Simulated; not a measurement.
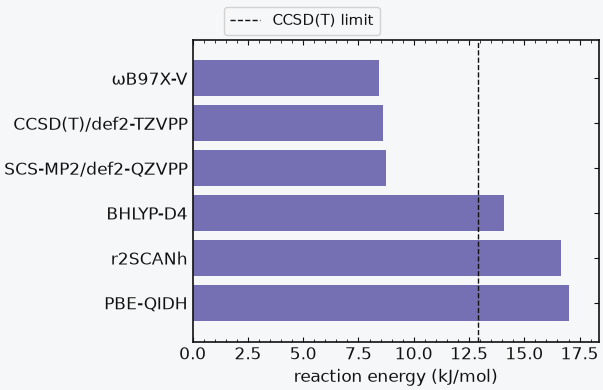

Electronic reaction energy of GeNH₃S ([NH2][Ge][SH]) [singlet] + CH₄O (CO) → CH₅GeNO (C[O][Ge][NH2]) [singlet] + H₂S (S) (SMILES in brackets) at several levels (functionals in def2-TZVPP unless a basis is named), isolated molecules at PBE0-D4 triple-zeta geometries, minima by their frequencies, no zero-point or thermal terms. The line is frozen-core CCSD(T) at the basis limit (MP2 extrapolated from triple and quadruple zeta, plus CCSD(T) less MP2 in a smaller set). PBE-QIDH holds a correlation term that converges slowly with the basis, so part of the distance to the limit is basis error. No dispersion term is added to r2SCANh and PBE-QIDH. The distance of CCSD(T)/def2-TZVPP and SCS-MP2/def2-QZVPP to the limit includes basis error. The limit lies 4.3 kJ/mol from CCSD(T)/def2-TZVPP, so the line itself is uncertain by a part of that.

What do zero-point energy and temperature add?

Zero-point change −11.0 kJ/mol; at 298.15 K and 1 bar the CCSD(T) limit plus thermal terms gives an enthalpy of reaction of 3.9 and a free energy of 6.1 kJ/mol (harmonic PBE0-D4 modes, ideal gas).

What range do the values span, the line included?

From 8.4 kJ/mol (ωB97X-V) to 17.0 kJ/mol (PBE-QIDH).

Caveats: no scalar relativity up to krypton; outer-core shells are correlated without core-valence functions, which makes the correlated values less sure; one conformer of each flexible molecule.
